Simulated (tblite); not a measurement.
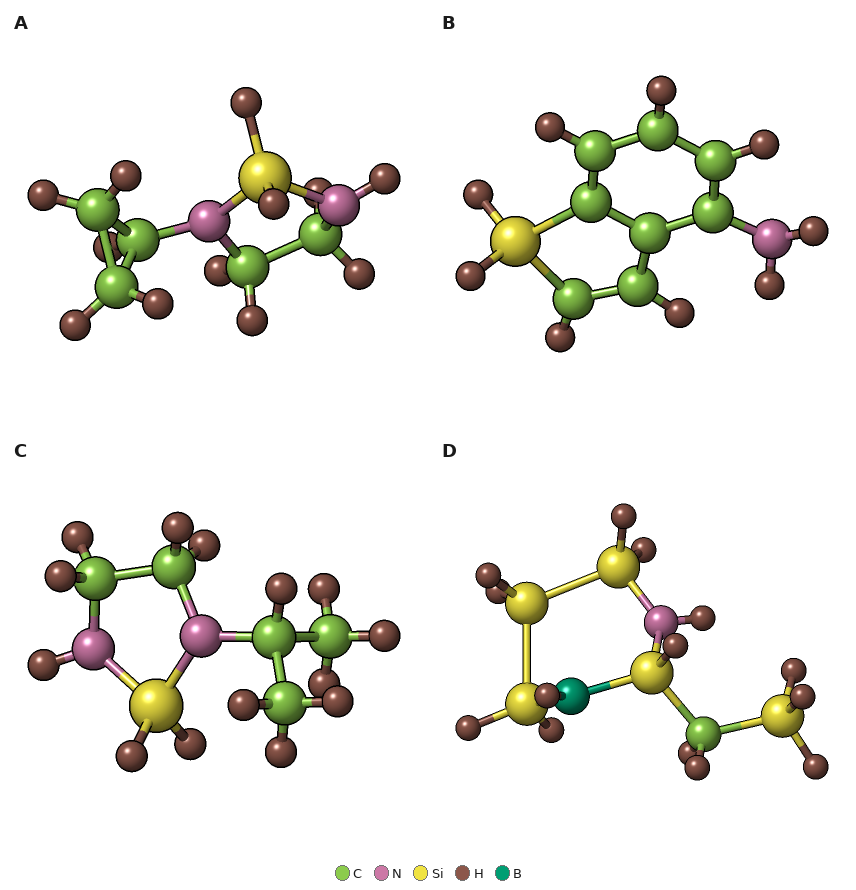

The picture comes from a calculation with tblite.

```xyz
22
charge 0, multiplicity 1
C    -1.8373   -1.2660    0.0503
C    -1.2372    0.0626    0.5242
C    -2.0400    1.2305   -0.0401
N     0.1511    0.2021    0.1639
C     1.1102   -0.4963    0.9911
C     2.4952   -0.1273    0.4666
N     2.3548   -0.0323   -0.9694
Si    0.7816    0.5158   -1.4035
H    -1.7905   -1.3205   -1.0344
H    -2.8749   -1.3458    0.3653
H    -1.2855   -2.1065    0.4637
H    -1.2972    0.0977    1.6231
H    -3.0653    1.1929    0.3210
H    -1.5929    2.1727    0.2647
H    -2.0471    1.1867   -1.1260
H     0.9936   -0.1932    2.0385
H     0.9735   -1.5853    0.9354
H     2.8185    0.8255    0.9095
H     3.2327   -0.8935    0.7283
H     3.1891    0.2733   -1.4403
H     0.6078    1.9440   -1.7017
H     0.3494   -0.3177   -2.5316
```

### Which picture belongs to the input above?

C. The file holds C5H14N2Si, `CC(C)N1CCN[SiH2]1`.

Run times: 4 timed runs behind this (inputs of 19 to 22 atoms) needed 2.6 to 6.4 s of wall time each, on one thread of Intel Xeon at 2.5 GHz. The hosts were shared with other jobs.
